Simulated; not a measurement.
**What a change does: geometry relaxation on CuBr₂**

System: CuBr₂, charge −1, multiplicity 5.
Method of the first run: UKS PBE-D4/def2-TZVPD.

The geometry: PBE-D4/def2-TZVPD start. Text and figures count atoms from 1; the logs count them from 0 in places.

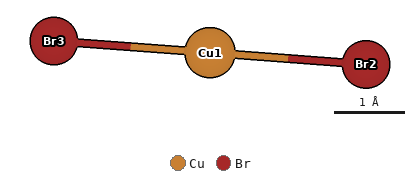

Fig. 1: The starting structure (ball-and-stick view, seen at a tilt; atoms are numbered from 1 in the order of the input). Sticks mark near contacts.

## Input, the first run
```yaml
crystal:
  periodic: [false, false, false]
  atoms:
    - {symbol: Cu, position_ang: [0.000785, -0.000716, 0.000655]}
    - {symbol: Br, position_ang: [-1.489444, -1.691862, -0.260368]}
    - {symbol: Br, position_ang: [1.488659, 1.692578, 0.259703]}
basis:
  gaussian: {orbitals: def2-TZVPD}
total_charge: -1
magnetization: {spin_polarized: true, initial_magnetization: 4}
hamiltonian: {xc: pbe, dispersion: d4}
scf: {lower_state_search: "off"}
output: {orbitals: {seedname: orbitals}}
relax: {f_tol: 0.02, max_steps: 100}
```

Launched with:
```bash
dft run in.yaml --threads 4 --pin off --events-out ev --progress --plain --max-ram 3916MiB
```

Hardware: 4 threads of Arm Neoverse V1, 23 GiB of memory available, shared host.

## Output, shortened to warnings, some set-up lines, iterations and results (the first run)
```
[...]
mean field evaluation 1: about -184410.2028 eV, gradient 3.1e2 eV
mean field evaluation 2: about -183203.3622 eV, gradient 7.0e2 eV
mean field evaluation 4: about -184529.0511 eV, gradient 2.5e2 eV
mean field evaluation 8: about -184702.1904 eV, gradient 1.6e1 eV
mean field evaluation 16: about -184702.9417 eV, gradient 3.4e-1 eV
[... 17 lines ...]
relax step  13: F+E_penalty+E_count = -184703.99401677 eV  Δ(F+E_penalty+E_count) = -7.027e-2 eV  max|allowed force component| = 7.703e-2 eV/Å  Δτ_max = 0.1949 Å  (32 SCF …
relax step  14: F+E_penalty+E_count = -184704.00051381 eV  Δ(F+E_penalty+E_count) = -6.497e-3 eV  max|allowed force component| = 4.611e-2 eV/Å  Δτ_max = 0.0336 Å  (27 SCF …
relax step  15: F+E_penalty+E_count = -184704.00520090 eV  Δ(F+E_penalty+E_count) = -4.687e-3 eV  max|allowed force component| = 4.102e-2 eV/Å  Δτ_max = 0.0705 Å  (30 SCF …
mean field evaluation 192: about -184703.8978 eV, gradient 3.9e-4 eV
relax step  16: F+E_penalty+E_count = -184704.00559552 eV  Δ(F+E_penalty+E_count) = -3.946e-4 eV  max|allowed force component| = 7.248e-3 eV/Å  Δτ_max = 0.0057 Å  (33 SCF …
Total energy: -184704.00564165 eV, -6787.7470104590 hartree
Atom 0 at     0.769919    -0.780937     0.671164 Å, force     0.006423    -0.006510     0.005598 eV/Å
Atom 1 at    -1.421455    -0.787072    -0.516713 Å, force    -0.006728    -0.000737    -0.003414 eV/Å
Atom 2 at     0.651536     1.568010    -0.154460 Å, force     0.000305     0.007248    -0.002184 eV/Å
Dipole moment:    -0.759279     0.770143    -0.661891 e Å
Checks for a lower state left out: stability, starts, cluster_reference, orbital_swaps, neighbouring_geometries, increment
```

The input of the second run differs as follows (lines with − go, lines with + come):
```diff
-magnetization: {spin_polarized: true, initial_magnetization: 4}
+magnetization: {spin_polarized: true, initial_magnetization: 2}
```

How does the second run compare with the first run?

With the same method and basis, the second run lies 121.5 kcal/mol lower. The HOMO goes from 2.46 to 0.73 eV. The LUMO goes from −3.07 to −1.27 eV. Where the LUMO lies below the HOMO, the two belong to different spins, or the levels aren't filled from the bottom. On the same kind of shared host the second run took about 0.51 times as long.

## Output, shortened to warnings, some set-up lines, iterations and results (the second run)
```
[...]
mean field evaluation 1: about -184488.5890 eV, gradient 2.9e2 eV
mean field evaluation 2: about -183517.2523 eV, gradient 6.4e2 eV
mean field evaluation 4: about -184585.7616 eV, gradient 1.8e2 eV
mean field evaluation 8: about -184705.3800 eV, gradient 1.9e1 eV
mean field evaluation 16: about -184708.3446 eV, gradient 3.3e0 eV
[... 11 lines ...]
relax step   9: F+E_penalty+E_count = -184709.09706236 eV  Δ(F+E_penalty+E_count) = -1.866e-1 eV  max|allowed force component| = 3.034e-1 eV/Å  Δτ_max = 0.2000 Å  (34 SCF …
relax step  10: F+E_penalty+E_count = -184709.22153096 eV  Δ(F+E_penalty+E_count) = -1.245e-1 eV  max|allowed force component| = 1.732e-1 eV/Å  Δτ_max = 0.1904 Å  (28 SCF …
relax step  11: F+E_penalty+E_count = -184709.27261593 eV  Δ(F+E_penalty+E_count) = -5.108e-2 eV  max|allowed force component| = 5.116e-2 eV/Å  Δτ_max = 0.1950 Å  (28 SCF …
mean field evaluation 128: about -184709.1709 eV, gradient 5.0e-4 eV
relax step  12: F+E_penalty+E_count = -184709.27334556 eV  Δ(F+E_penalty+E_count) = -7.296e-4 eV  max|allowed force component| = 3.597e-3 eV/Å  Δτ_max = 0.0128 Å  (25 SCF …
Total energy: -184709.27339167 eV, -6787.9405967017 hartree
Atom 0 at     0.636268    -0.645050     0.554426 Å, force     0.001277    -0.001287     0.001110 eV/Å
Atom 1 at    -1.492705    -1.012346    -0.482322 Å, force    -0.003240    -0.002310    -0.001011 eV/Å
Atom 2 at     0.856436     1.657396    -0.072114 Å, force     0.001963     0.003597    -0.000100 eV/Å
Dipole moment:    -0.160115     0.162323    -0.139520 e Å
Checks for a lower state left out: stability, starts, cluster_reference, orbital_swaps, neighbouring_geometries, increment
```

## The two runs side by side

| quantity | the first run | the second run |
| --- | --- | --- |
| outcome | converged | converged |
| total energy (hartree) | −6787.747010 | −6787.940597 |
| HOMO (eV) | 2.46 | 0.73 |
| LUMO (eV) | −3.07 | −1.27 |
| ⟨S²⟩ | 6.003 | 2.002 |
| largest force (eV/Å) | 0.011 | 0.004 |
| basis functions | 162 | 162 |
| wall time (shared host) | 73 s | 38 s |

For both runs: The highest filled orbital lies above zero: either the extra electron isn't bound at this level, or the self-interaction error of the functional lifts the level.
